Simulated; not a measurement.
# MgPd: one candidate structure, part 3 of 3

Where does MgPd go from the start given, litharge type (P4/nmm, No. 129)?

DFT PBE, scalar-relativistic, plane waves, PAW.

## 4. Coarse relaxation

Input file input.yaml:

```yaml
crystal:
  lattice:
    - [3.0222196894, 0.0, 0.0]
    - [0.0, 3.0222196894, 0.0]
    - [0.0, 0.0, 3.5272846879]
  atoms:
    - { symbol: Mg, position: [0.5, 0.5, 0.5] }
    - { symbol: Pd, position: [0.0, 0.0, 0.0] }
basis:
  ecutwfc: 420
kpoints:
  mp_grid: { grid: [6, 6, 6] }
hamiltonian:
  xc: pbe
scf:
  occupations: { method: gaussian, width: 0.1 }
  lower_state_search: "off"
output:
  forces: true
  stress: true
  eigenvalues: true
relax:
  adjacent_minimum: "off"
  f_tol: 0.04
  max_steps: 70
  cell: { stress_tol: 0.4 }
```

The run is started by

```sh
$ dft run input.yaml --threads 1 --pin off --max-ram 2560MiB --backend cpu --events-out ev --progress --plain --runs-dir out
```

The log of the run:

```text
Warning: RAYON_NUM_THREADS=1 ignored (pool sized by the plan → 1); use --threads N
Engine: dft, x86_64-unknown-linux-gnu
Pseudopotentials: kind: paw
Pseudopotential: Mg, paw, valence charge 10, recommended cutoff 420 eV (normal), Mg.paw
Pseudopotential: Pd, paw, valence charge 18, recommended cutoff 420 eV (normal), Pd.paw
Functional definition: PBE
  parameter kappa = 0.804
  parameter beta = 0.06672455060314922
  exchange = pbe_x(kappa = kappa, mu = beta*pi^2/3)
  correlation = pbe_c(beta = beta)
Crystal: 2 atoms, lattice volume = 32.218 Å³
Basis set: ecut = 420 eV, 611 PW (Γ), exchange–correlation on 48×48×48 points (8 copies of the dense FFT grid, shifted against one another)
Bands: 18, of which v1, the nominal top of the filled ones, is band 14 counted from 1 (13 counted from 0)
Symmetry: 16 space group operations
Space group: P4/mmm (ITA 123), of the structure as read, at distance tolerance 3.2e-5 Å
k-points: 40 of 216
Non-local potential: Mg, projectors of the file, l = 0: 3, l = 1: 2, l = 2: 1
Non-local potential: Pd, projectors of the file, l = 0: 2, l = 1: 2, l = 2: 2, l = 3: 1
PAW form: soft (Blöchl's): semilocal exchange-correlation on the pseudo side does not see the compensation charge
PAW one-centre angular grid: Mg, 110 points (default); XC on 64 Gauss nodes
PAW one-centre angular grid: Pd, 590 points (default); XC on 64 Gauss nodes
Initial density: superposition of atomic densities (neutral atoms: chi_scale 0, normalization atom), corrected by the library's trained network
Initial wavefunctions: pseudopotential atomic-orbital guess
Functional: x = pbe(κ = 0.804, μ = 0.2195149727645171), c = pbe(β = 0.06672455060314922)
SCF iter   1: F=—  HF=-8898.063236 eV  |F-HF|=—  |Δ(HF+E_count)|=         —  Δρ=4.33e-3  dr2=6.32e-3  ethr=1.77e-3  ⟨swp⟩=5.0  Hψ=3378  notcnv=0
preconditioner: auto → none  [metal: Δε(μ)=0.113 eV  Ē_g=9.112 eV  σ=0.100 eV  W_gap=0.48  n_scr=6 (ndim 8)  ℏωp=22.7 eV  f_vac=0.000  D(μ)=1.04/eV (n_scr^D=6)  sad-step TF]
SCF iter   2: F=—  HF=-8898.062998 eV  |F-HF|=—  |Δ(HF+E_count)|=   2.38e-4  Δρ=2.53e-3  dr2=2.72e-3  ethr=2.26e-5  ⟨swp⟩=1.3  Hψ=1092  notcnv=0
SCF iter   3: F=—  HF=-8898.062459 eV  |F-HF|=—  |Δ(HF+E_count)|=   5.39e-4  Δρ=3.23e-4  dr2=1.69e-5  ethr=9.72e-6  ⟨swp⟩=2.1  Hψ=862  notcnv=0
SCF iter   4: F=—  HF=-8898.062483 eV  |F-HF|=—  |Δ(HF+E_count)|=   2.36e-5  Δρ=1.04e-4  dr2=2.57e-6  ethr=6.03e-8  ⟨swp⟩=2.0  Hψ=998  notcnv=0
iter 5 did not close the SCF: its close was put off for the readings that it lacked (scf_convergence_deferred on its scf_iter line)
SCF iter   5: F=-8898.062482 eV  HF=-8898.062482 eV  |F-HF|=1.72e-8  |Δ(HF+E_count)|=   6.84e-7  Δρ=1.15e-5  dr2=4.33e-8  ethr=9.18e-9  ⟨swp⟩=2.0  Hψ=1057  notcnv=0
SCF iter   6: F=-8898.062482 eV  HF=-8898.062482 eV  |F-HF|=5.93e-10  |Δ(HF+E_count)|=   3.82e-9  Δρ=2.35e-6  dr2=1.45e-9  ethr=1.55e-10  ⟨swp⟩=2.3  Hψ=2337  notcnv=0
SCF 1 converged in 6 iterations: F = -8898.062482 eV  dr2 = 1.45e-9
relax step   1: F+E_penalty+E_count = -8898.06248189 eV  Δ(F+E_penalty+E_count) = +0.000e0 eV  max|allowed force component| = 1.898e-28 eV/Å  Δτ_max = 0.0000 Å  P = +0.456 GPa  Ω = 32.218 Å³  (6 SCF iters, dr2 threshold 1.00e-7 eV, accepted)
Crystal: 2 atoms, lattice volume = 32.436 Å³
Basis set: ecut = 420 eV, 635 PW (Γ), exchange–correlation on 48×48×48 points (8 copies of the dense FFT grid, shifted against one another)
Initial density: handed on by an earlier stage of this run
Initial wavefunctions: those handed on with the density
iter 1 solved again at ethr=8.80e-6 eV; its pass at ethr=3.10e-3 eV (dr2=2.46e-3 eV) is discarded
SCF iter   1: F=—  HF=-8898.065598 eV  |F-HF|=—  |Δ(HF+E_count)|=         —  Δρ=2.73e-3  dr2=2.71e-3  ethr=8.80e-6  ⟨swp⟩=1.9  Hψ=4081  notcnv=0
preconditioner: auto → none  [metal: Δε(μ)=0.038 eV  Ē_g=9.124 eV  σ=0.100 eV  W_gap=0.21  n_scr=6 (ndim 8)  ℏωp=22.6 eV  f_vac=0.000  D(μ)=1.12/eV (n_scr^D=6)]
SCF iter   2: F=—  HF=-8898.065096 eV  |F-HF|=—  |Δ(HF+E_count)|=   5.02e-4  Δρ=7.94e-4  dr2=1.81e-4  ethr=8.80e-6  ⟨swp⟩=2.0  Hψ=863  notcnv=0
SCF iter   3: F=—  HF=-8898.065085 eV  |F-HF|=—  |Δ(HF+E_count)|=   1.12e-5  Δρ=2.08e-4  dr2=1.29e-5  ethr=6.46e-7  ⟨swp⟩=1.6  Hψ=765  notcnv=0
iter 4 did not close the SCF: its close was put off for the readings that it lacked (scf_convergence_deferred on its scf_iter line)
SCF iter   4: F=-8898.065083 eV  HF=-8898.065083 eV  |F-HF|=3.45e-9  |Δ(HF+E_count)|=   1.13e-6  Δρ=3.08e-5  dr2=1.21e-7  ethr=4.62e-8  ⟨swp⟩=2.1  Hψ=887  notcnv=0
iter 5 did not close the SCF: its close was put off for the readings that it lacked (scf_convergence_deferred on its scf_iter line)
SCF iter   5: F=-8898.065083 eV  HF=-8898.065083 eV  |F-HF|=2.19e-9  |Δ(HF+E_count)|=   3.01e-8  Δρ=5.54e-6  dr2=3.05e-9  ethr=4.32e-10  ⟨swp⟩=2.3  Hψ=1088  notcnv=0
SCF iter   6: F=-8898.065083 eV  HF=-8898.065083 eV  |F-HF|=3.82e-11  |Δ(HF+E_count)|=   2.64e-9  Δρ=5.41e-7  dr2=2.80e-11  ethr=1.09e-11  ⟨swp⟩=1.4  Hψ=2167  notcnv=0
SCF 2 converged in 6 iterations: F = -8898.065083 eV  dr2 = 2.80e-11
relax step   2: F+E_penalty+E_count = -8898.06508343 eV  Δ(F+E_penalty+E_count) = -2.602e-3 eV  max|allowed force component| = 2.505e-29 eV/Å  Δτ_max = 0.0000 Å  P = -0.161 GPa  Ω = 32.436 Å³  energy of the carried Pulay correction = -4.157e-5 eV  (6 SCF iters, dr2 threshold 2.00e-7 eV, accepted)
Crystal: 2 atoms, lattice volume = 32.398 Å³
Basis set: ecut = 420 eV, 643 PW (Γ), exchange–correlation on 48×48×48 points (8 copies of the dense FFT grid, shifted against one another)
iter 1 solved again at ethr=2.09e-6 eV; its pass at ethr=3.10e-3 eV (dr2=5.86e-4 eV) is discarded
SCF iter   1: F=—  HF=-8898.070184 eV  |F-HF|=—  |Δ(HF+E_count)|=         —  Δρ=2.13e-3  dr2=5.92e-4  ethr=2.09e-6  ⟨swp⟩=2.1  Hψ=4354  notcnv=0
preconditioner: auto → none  [metal: Δε(μ)=0.027 eV  Ē_g=9.113 eV  σ=0.100 eV  W_gap=0.15  n_scr=6 (ndim 8)  ℏωp=22.6 eV  f_vac=0.000  D(μ)=1.39/eV (n_scr^D=14)]
SCF iter   2: F=—  HF=-8898.070201 eV  |F-HF|=—  |Δ(HF+E_count)|=   1.72e-5  Δρ=1.03e-3  dr2=1.21e-4  ethr=2.09e-6  ⟨swp⟩=1.0  Hψ=720  notcnv=0
SCF iter   3: F=—  HF=-8898.070228 eV  |F-HF|=—  |Δ(HF+E_count)|=   2.68e-5  Δρ=1.38e-4  dr2=4.17e-6  ethr=4.34e-7  ⟨swp⟩=1.0  Hψ=720  notcnv=0
iter 4 did not close the SCF: its close was put off for the readings that it lacked (scf_convergence_deferred on its scf_iter line)
SCF iter   4: F=-8898.070228 eV  HF=-8898.070228 eV  |F-HF|=9.43e-9  |Δ(HF+E_count)|=   3.18e-7  Δρ=1.65e-5  dr2=3.15e-8  ethr=1.49e-8  ⟨swp⟩=2.0  Hψ=948  notcnv=0
iter 5 did not close the SCF: its close was put off for the readings that it lacked (scf_convergence_deferred on its scf_iter line)
SCF iter   5: F=-8898.070228 eV  HF=-8898.070228 eV  |F-HF|=2.91e-10  |Δ(HF+E_count)|=   1.87e-8  Δρ=2.56e-6  dr2=8.60e-10  ethr=1.12e-10  ⟨swp⟩=2.0  Hψ=1197  notcnv=0
SCF iter   6: F=-8898.070228 eV  HF=-8898.070228 eV  |F-HF|=5.46e-12  |Δ(HF+E_count)|=  5.55e-10  Δρ=1.70e-7  dr2=8.65e-12  ethr=3.07e-12  ⟨swp⟩=1.2  Hψ=1863  notcnv=0
SCF 3 converged in 6 iterations: F = -8898.070228 eV  dr2 = 8.65e-12
relax step   3: F+E_penalty+E_count = -8898.07022797 eV  Δ(F+E_penalty+E_count) = -5.145e-3 eV  max|allowed force component| = 3.106e-30 eV/Å  Δτ_max = 0.0000 Å  P = -0.008 GPa  Ω = 32.398 Å³  energy of the carried Pulay correction = -2.702e-5 eV  (6 SCF iters, dr2 threshold 2.00e-7 eV, accepted)
Crystal: 2 atoms, lattice volume = 32.411 Å³
iter 1 solved again at ethr=2.30e-6 eV; its pass at ethr=3.10e-3 eV (dr2=6.45e-4 eV) is discarded
SCF iter   1: F=—  HF=-8898.073160 eV  |F-HF|=—  |Δ(HF+E_count)|=         —  Δρ=2.28e-3  dr2=8.71e-4  ethr=2.30e-6  ⟨swp⟩=2.1  Hψ=4364  notcnv=0
preconditioner: auto → none  [metal: Δε(μ)=0.022 eV  Ē_g=9.111 eV  σ=0.100 eV  W_gap=0.12  n_scr=6 (ndim 8)  ℏωp=22.6 eV  f_vac=0.000  D(μ)=1.56/eV (n_scr^D=18)]
SCF iter   2: F=—  HF=-8898.073118 eV  |F-HF|=—  |Δ(HF+E_count)|=   4.19e-5  Δρ=1.00e-3  dr2=1.27e-4  ethr=2.30e-6  ⟨swp⟩=1.1  Hψ=726  notcnv=0
SCF iter   3: F=—  HF=-8898.073132 eV  |F-HF|=—  |Δ(HF+E_count)|=   1.42e-5  Δρ=1.88e-4  dr2=6.46e-6  ethr=4.53e-7  ⟨swp⟩=1.0  Hψ=721  notcnv=0
iter 4 did not close the SCF: its close was put off for the readings that it lacked (scf_convergence_deferred on its scf_iter line)
SCF iter   4: F=-8898.073132 eV  HF=-8898.073132 eV  |F-HF|=7.73e-9  |Δ(HF+E_count)|=   2.14e-7  Δρ=2.07e-5  dr2=5.17e-8  ethr=2.31e-8  ⟨swp⟩=2.0  Hψ=917  notcnv=0
iter 5 did not close the SCF: its close was put off for the readings that it lacked (scf_convergence_deferred on its scf_iter line)
SCF iter   5: F=-8898.073132 eV  HF=-8898.073132 eV  |F-HF|=3.02e-10  |Δ(HF+E_count)|=   3.04e-8  Δρ=2.57e-6  dr2=8.10e-10  ethr=1.85e-10  ⟨swp⟩=2.7  Hψ=1301  notcnv=0
SCF iter   6: F=-8898.073132 eV  HF=-8898.073132 eV  |F-HF|=2.18e-11  |Δ(HF+E_count)|=  5.60e-10  Δρ=3.70e-7  dr2=2.12e-11  ethr=2.89e-12  ⟨swp⟩=1.0  Hψ=2114  notcnv=0
SCF 4 converged in 6 iterations: F = -8898.073132 eV  dr2 = 2.12e-11
relax step   4: F+E_penalty+E_count = -8898.07313235 eV  Δ(F+E_penalty+E_count) = -2.904e-3 eV  max|allowed force component| = 3.205e-30 eV/Å  Δτ_max = 0.0000 Å  P = +0.013 GPa  Ω = 32.411 Å³  energy of the carried Pulay correction = -2.360e-5 eV  (6 SCF iters, dr2 threshold 2.00e-7 eV, accepted)
Initial wavefunctions: pseudopotential atomic-orbital guess (no wavefunctions were taken with the density)
iter 1 solved again at ethr=6.08e-9 eV; its pass at ethr=3.10e-3 eV (dr2=1.70e-6 eV) is discarded
SCF iter   1: F=—  HF=-8898.073058 eV  |F-HF|=—  |Δ(HF+E_count)|=         —  Δρ=1.88e-4  dr2=5.01e-7  ethr=6.08e-9  ⟨swp⟩=3.9  Hψ=5387  notcnv=0
preconditioner: auto → none  [metal: Δε(μ)=0.021 eV  Ē_g=9.104 eV  σ=0.100 eV  W_gap=0.12  n_scr=6 (ndim 8)  ℏωp=22.6 eV  f_vac=0.000  D(μ)=1.56/eV (n_scr^D=18)]
SCF iter   2: F=—  HF=-8898.073090 eV  |F-HF|=—  |Δ(HF+E_count)|=   3.23e-5  Δρ=9.19e-5  dr2=9.59e-8  ethr=1.79e-9  ⟨swp⟩=2.6  Hψ=1195  notcnv=0
SCF iter   3: F=—  HF=-8898.073099 eV  |F-HF|=—  |Δ(HF+E_count)|=   8.94e-6  Δρ=1.14e-5  dr2=2.33e-9  ethr=3.42e-10  ⟨swp⟩=2.2  Hψ=991  notcnv=0
iter 4 did not close the SCF: its close was put off for the readings that it lacked (scf_convergence_deferred on its scf_iter line)
SCF iter   4: F=-8898.073099 eV  HF=-8898.073099 eV  |F-HF|=2.56e-9  |Δ(HF+E_count)|=   1.34e-7  Δρ=1.77e-6  dr2=1.91e-10  ethr=8.33e-12  ⟨swp⟩=2.0  Hψ=1130  notcnv=0
iter 5 did not close the SCF: its close was put off for the readings that it lacked (scf_convergence_deferred on its scf_iter line)
SCF iter   5: F=-8898.073099 eV  HF=-8898.073099 eV  |F-HF|=0.00e0  |Δ(HF+E_count)|=   2.66e-9  Δρ=1.19e-7  dr2=1.60e-12  ethr=1.00e-12  ⟨swp⟩=2.2  Hψ=975  notcnv=0
SCF iter   6: F=-8898.073099 eV  HF=-8898.073099 eV  |F-HF|=3.64e-12  |Δ(HF+E_count)|=  3.64e-12  Δρ=1.90e-8  dr2=3.37e-14  ethr=1.00e-12  ⟨swp⟩=1.0  Hψ=1601  notcnv=0
SCF 5 converged in 6 iterations: F = -8898.073099 eV  dr2 = 3.37e-14
relax step   5: F+E_penalty+E_count = -8898.07309927 eV  Δ(F+E_penalty+E_count) = +3.308e-5 eV  max|allowed force component| = 3.155e-30 eV/Å  Δτ_max = 0.0000 Å  P = +0.013 GPa  Ω = 32.411 Å³  stress off target by 2.43e-1 GPa  SCF on the basis re-selected at this cell (its energy is not comparable with the rows above)  (6 SCF iters)
basis re-selected at this cell: Δ(F+E_penalty+E_count) = +3.308e-5 eV, ΔP = +0.000 GPa vs the last step (what re-selecting the basis moved, of the pressure what is left beyond the Pulay correction that the steps carried, after the strain that the cell walked since its last selection, with what the two solves' SCF thresholds leave and, on support functions, any second-order correction that the steps lacked; it is no measure of the basis error at this ecutwfc). This SCF's stress stands 2.43e-1 GPa from its target on what of the cell is left free (relax.cell.stress_tol is 4.00e-1 GPa) and its largest allowed force component is 3.16e-30 eV/Å (relax.f_tol is 4.00e-2 eV/Å): within both
SCF converged after 6 iterations
Free energy (F): -8898.073099 eV
Harris-Foulkes:  -8898.073099 eV  (|F-HF|=3.64e-12)
Internal energy: -8898.065306 eV  (E = F + TS)
E sigma→0 (E₀):  -8898.069203 eV
Entropy (-TS):   -0.007793 eV (-3.896 meV/atom)
Fermi energy:    13.292138 eV
--- Per-component energies (eV) ---
  E_band       = -536.771452
  E_kinetic    = 591.785897
  E_local      = -3554.276202  (includes V_loc(G=0)·N_el)
  E_nonlocal   = 312.092483
  E_hartree    = 1360.739576
  E_xc         = -198.632865
  E_vxc        = -250.270472  (∫ρ·V_xc dr)
  E_paw        = -4042.703937  (= ΣΔE_a)
  E_vpaw       = -357.582517  (= ΣTr[D̂ρ^β])
  E_aug_tail   = 0.000198  (compensation charges beyond the density's cutoff)
  E_ewald      = -3367.070455
  E_smearing   = -0.007793  (= −TS)
  E_closure    = -0.000000  (closes the sum)
  Σ components = -8898.073099   (vs F -8898.073099, Δ=0.00e0)
--- Forces (eV/Å), atoms counted from 1 ---
  atom   1  Mg     0.00000000     0.00000000     0.00000000
  atom   2  Pd     0.00000000     0.00000000     0.00000000
  max |Σ_I F_I| component: 6.41e-30 eV/Å
--- Stress (GPa, compression-positive) ---
        0.140895       0.000000       0.000000
        0.000000       0.140895      -0.000000
        0.000000      -0.000000      -0.242817
  P = ⅓ Tr σ = 0.0130 GPa (0.130 kbar)
--- Band table (eV; the first three rows and the last of 40) ---
  k-point 0: bands = ["-71.1474", "-61.8742", "-36.8844", "-36.8593", "-36.8593", "-28.6240", "-28.6240", "-28.6125", "5.7515", "9.2697", "9.3250", "11.1442", "11.1442", "11.4159", "18.4218", "21.1072", "21.1072", "22.2688"]
  k-point 1: bands = ["-71.1472", "-61.8741", "-36.8892", "-36.8589", "-36.8589", "-28.6240", "-28.6240", "-28.6151", "6.1486", "9.3262", "9.4187", "11.0188", "11.0188", "11.4286", "16.2826", "21.6215", "21.6215", "22.8091"]
  k-point 2: bands = ["-71.1468", "-61.8740", "-36.8989", "-36.8580", "-36.8580", "-28.6241", "-28.6241", "-28.6203", "7.2299", "9.4432", "9.5413", "10.7847", "10.7847", "11.4540", "13.5362", "22.1549", "22.9514", "22.9514"]
  k-point 39: bands = ["-71.1395", "-61.8707", "-36.9123", "-36.9123", "-36.8926", "-28.6471", "-28.6471", "-28.6179", "9.0230", "9.1962", "9.1962", "11.7503", "12.1223", "16.5844", "16.7401", "16.7401", "19.3572", "19.8435"]
--- Relaxed structure (4 steps of the walk, 4 accepted, 1 SCFs on fresh bases) ---
  F+E_penalty+E_count = -8898.07309927 eV   max|allowed force component| = 3.155e-30 eV/Å   (the final SCF, on the basis selected at the relaxed cell)
  cell:  # Å, volume = 32.4106 Å³
    - [3.090551776884013, -1.4176554570926438e-33, 6.402314967515165e-34]
    - [-1.0518088875203486e-33, 3.090551776884013, 1.280462993503033e-33]
    - [9.607181327264477e-34, 1.494450428685585e-33, 3.393243795600621]
  atoms:
    - { symbol: Mg, position: [0.5, 0.5, 0.5] }
    - { symbol: Pd, position: [-5.955612546275296e-34, 1.3093635106962612e-34, 2.730046076226775e-35] }
```

It took 6.5 s on 1 thread of Intel Xeon Platinum 8375C at 2.90GHz (Ice Lake), shared host; peak memory 0.36 GiB.

Relaxation path:

| step | E - E(step 1) (eV/cell) | largest force component (eV/Å) | pressure (GPa) | volume (Å³) |
| --- | --- | --- | --- | --- |
| 1 | 0.0000 | 0.0000 | 0.46 | 32.22 |
| 2 | -0.0026 | 0.0000 | -0.16 | 32.44 |
| 3 | -0.0077 | 0.0000 | -0.01 | 32.40 |
| 4 | -0.0107 | 0.0000 | 0.01 | 32.41 |
| 5 | -0.0106 | 0.0000 | 0.01 | 32.41 |

Step 1 is the start. Step 5 repeats the geometry before it on a plane-wave basis chosen anew for that cell, so its energy need not be comparable with the rows above.

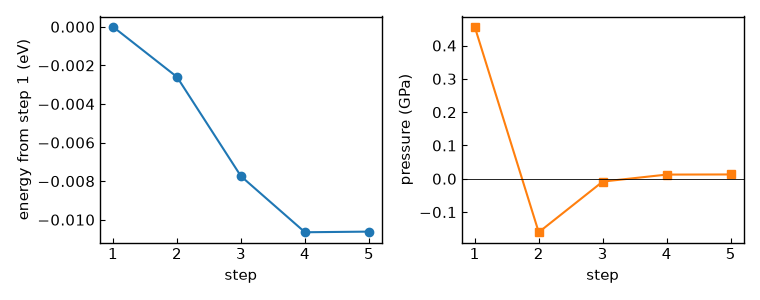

Energy and pressure along the relaxation.

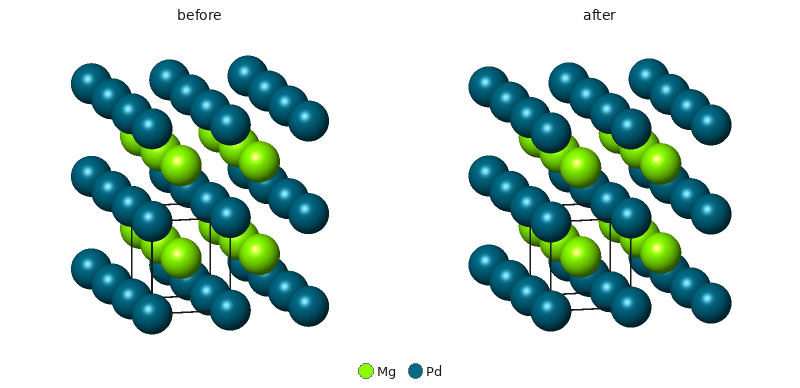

The structure before (left) and after (right) the relaxation, drawn at the same scale.

|  | before | after | change |
| --- | --- | --- | --- |
| a (Å) | 3.022 | 3.091 | +2.3 % |
| b (Å) | 3.022 | 3.091 | +2.3 % |
| c (Å) | 3.527 | 3.393 | -3.8 % |
| volume (Å³/atom) | 16.11 | 16.21 | +0.6 % |
| shortest distance (Å) | 2.771 | 2.767 | -0.2 % |
| space group (0.01 Å) | P4/mmm | P4/mmm | same |

The run keeps the 16 symmetry operations of the start, so it could not have lowered the symmetry.

## 5. Full relaxation

Input file input.yaml:

```yaml
crystal:
  lattice:
    - [3.0905517769, 0.0, 0.0]
    - [0.0, 3.0905517769, 0.0]
    - [0.0, 0.0, 3.3932437956]
  atoms:
    - { symbol: Mg, position: [0.5, 0.5, 0.5] }
    - { symbol: Pd, position: [0.0, 0.0, 0.0] }
basis:
  ecutwfc: 420
kpoints:
  mp_grid: { grid: [18, 18, 16] }
hamiltonian:
  xc: pbe
scf:
  occupations: { method: gaussian, width: 0.1 }
output:
  forces: true
  stress: true
  eigenvalues: true
relax:
  adjacent_minimum: "off"
  f_tol: 0.01
  max_steps: 80
  cell: { stress_tol: 0.05 }
```

The run is started by

```sh
$ dft run input.yaml --threads 1 --pin off --max-ram 2560MiB --backend cpu --events-out ev --progress --plain --runs-dir out
```

The log of the run, cut to the lines that bear on the results:

```text
Warning: RAYON_NUM_THREADS=1 ignored (pool sized by the plan → 1); use --threads N
[...]
[... 4 set-up lines as earlier in the session ...]
[...]
Crystal: 2 atoms, lattice volume = 32.411 Å³
[...]
  F+E_penalty+E_count = -8898.10153007 eV   max|allowed force component| = 1.223e-29 eV/Å   (the final SCF, on the basis selected at the relaxed cell)
  cell:  # Å, volume = 32.3150 Å³
    - [3.068849082713712, -1.8668702675337811e-34, 0.0]
    - [-1.8668702675337811e-34, 3.068849082713712, 0.0]
    - [0.0, 0.0, 3.4312582873707167]
  atoms:
    - { symbol: Mg, position: [0.49999999999999994, 0.49999999999999994, 0.49999999999999994] }
    - { symbol: Pd, position: [1.916968863756404e-36, -2.4342461761986083e-37, 0.0] }
```

It took 75 s on 1 thread of Intel Xeon Platinum 8375C at 2.90GHz (Ice Lake), shared host; peak memory 0.58 GiB.

Relaxation path:

| step | energy from step 1 (eV/cell) | largest force component (eV/Å) | pressure (GPa) | volume (Å³) |
| --- | --- | --- | --- | --- |
| 1 | 0.0000 | 0.0000 | -0.23 | 32.41 |
| 2 | -0.0001 | 0.0000 | 0.07 | 32.30 |
| 3 | -0.0002 | 0.0000 | 0.08 | 32.30 |
| 4 | -0.0003 | 0.0000 | 0.04 | 32.30 |
| 5 | -0.0003 | 0.0000 | 0.00 | 32.32 |
| 6 | -0.0003 | 0.0000 | 0.00 | 32.32 |

Step 1 is the start. Step 6 repeats the geometry before it on a plane-wave basis chosen anew for that cell, so its energy need not be comparable with the rows above.

|  | before | after | change |
| --- | --- | --- | --- |
| a (Å) | 3.091 | 3.069 | -0.7 % |
| b (Å) | 3.091 | 3.069 | -0.7 % |
| c (Å) | 3.393 | 3.431 | +1.1 % |
| volume (Å³/atom) | 16.21 | 16.16 | -0.3 % |
| shortest distance (Å) | 2.767 | 2.766 | 0.0 % |
| space group (0.01 Å) | P4/mmm | P4/mmm | same |

The run keeps the 16 symmetry operations of the start, so it could not have lowered the symmetry.

## 6. Variant: ecutrho_ratio 9, dr2_threshold 1.0e-08

Input file input.yaml:

```yaml
crystal:
  lattice:
    - [3.0688490827, 0.0, 0.0]
    - [0.0, 3.0688490827, 0.0]
    - [0.0, 0.0, 3.4312582874]
  atoms:
    - { symbol: Mg, position: [0.5, 0.5, 0.5] }
    - { symbol: Pd, position: [0.0, 0.0, 0.0] }
basis:
  ecutwfc: 420
  ecutrho_ratio: 9
kpoints:
  mp_grid: { grid: [18, 18, 16] }
hamiltonian:
  xc: pbe
scf:
  occupations: { method: gaussian, width: 0.1 }
  convergence: { dr2_threshold: 1.0e-08 }
output:
  forces: true
  eigenvalues: true
  stress: true
```

The run is started by

```sh
$ dft run input.yaml --threads 1 --pin off --max-ram 2560MiB --backend cpu --events-out ev --progress --plain --runs-dir out
```

The log of the run, cut to the lines that bear on the results:

```text
Warning: output.stress: scf.convergence.dr2_threshold = 1e-8 eV is looser than the 2e-10 eV advised for a printed stress (1e-10 eV for each atom of the cell: 2). What an SCF threshold leaves in a stress goes as its square root, and in the free energy as the threshold itself, and one [...]
Warning: RAYON_NUM_THREADS=1 ignored (pool sized by the plan → 1); use --threads N
[...]
[... 3 set-up lines as earlier in the session ...]
[...]
Fermi energy:    13.337733 eV
[...]
--- Forces (eV/Å), atoms counted from 1 ---
  atom   1  Mg     0.00000000    -0.00000000    -0.00000000
  atom   2  Pd    -0.00000000     0.00000000     0.00000000
[...]
--- Stress (GPa, compression-positive) ---
        0.001128      -0.000000      -0.000000
       -0.000000       0.001128      -0.000000
       -0.000000      -0.000000      -0.013294
  P = ⅓ Tr σ = -0.0037 GPa (-0.037 kbar)
--- Band table (eV; the first three rows and the last of 495) ---
  k-point 0: bands = ["-71.1180", "-61.8311", "-36.8590", "-36.8231", "-36.8231", "-28.5810", "-28.5810", "-28.5679", "5.7848", "9.2919", "9.3462", "11.1775", "11.1775", "11.5011", "18.1675", "21.3625", "21.3625", "22.1487"]
[...]
```

Run time: 10 s. Hardware: 1 thread of Intel Xeon Platinum 8375C at 2.90GHz (Ice Lake), shared host; peak memory 0.57 GiB.

| run | ending | energy change | pressure (GPa) | gap (eV) | force (eV/Å) | cycles | time |
| --- | --- | --- | --- | --- | --- | --- | --- |
| step 5 | converged | 0 | 0.0 | 0.00 | 0.00 | - | 75 s |
| variant | converged | 0.0 meV/atom | 0.0 | 0.00 | 0.00 | 6 | 10 s |

Changing the numerical grids and convergence setting hardly moves the energy: 0.0 meV/atom.

## 7. Results

What follows sums up all 3 parts. Changes of volume or cell count from the first structure of part 1.

Formation energies count from the elements, computed with the same settings in runs not shown here.

| quantity | value |
| --- | --- |
| cell | a = 3.069 Å, b = 3.069 Å, c = 3.431 Å, α = 90.00°, β = 90.00°, γ = 90.00° |
| space group | P4/mmm (No. 123) |
| volume | 16.16 Å³/atom |
| gap on the mesh | none (metal) |
| formation energy from the elements | -0.724 eV/atom |

In words: The structure ended in another space group than at the start: P4/nmm to P4/mmm. With -0.72 eV/atom it lies under the elements, which doesn't yet make it stable against other compounds of them.
